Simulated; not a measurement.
# Density of states of glassy 63GeO₂-37SiO₂ (mol %)

Glassy 63GeO₂-37SiO₂ (mol %). The cell has 105 atoms. It was melted and quenched with a classical force field, then relaxed with the functional used here. Calculated with the PBE functional (a plane-wave cutoff of 420 eV and the Γ point alone). The curves show what each element contributes.

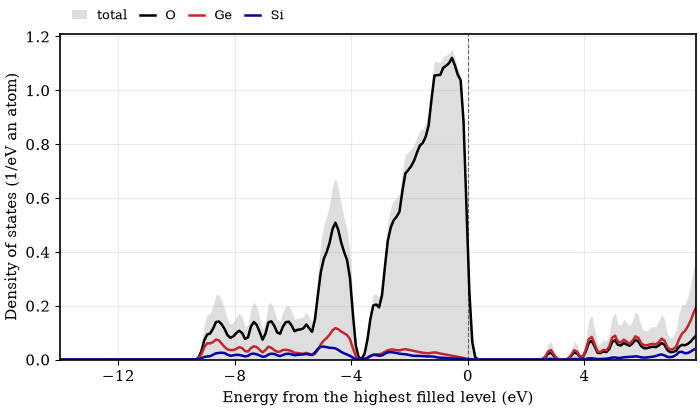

Filled and empty levels are 2.8 eV apart. Only the Γ point was run; other k-points may narrow this a little. The uppermost 1.5 eV of filled states are almost all O p. In the first eV above the gap, Ge s has the largest share (about 45 %). Above the gap the curves fall short of the total, since atomic orbitals describe the empty states only in part. The lone peak at 2.8 eV is a single level: the Γ point catches only the bottom of that band, and more k-points would fill the empty stretch above it. Gaps from PBE are as a rule too small. Another cell of the same composition would give somewhat different levels, above all at the edges of the gap, where single levels can stand apart from the rest.

Cost of the run (SCF and DOS, PBE, Si13Ge22O70, 105 atoms, k-mesh 1×1×1, cutoff 420 eV): 45 s of wall time on 4 threads of Arm Neoverse V1, shared host.
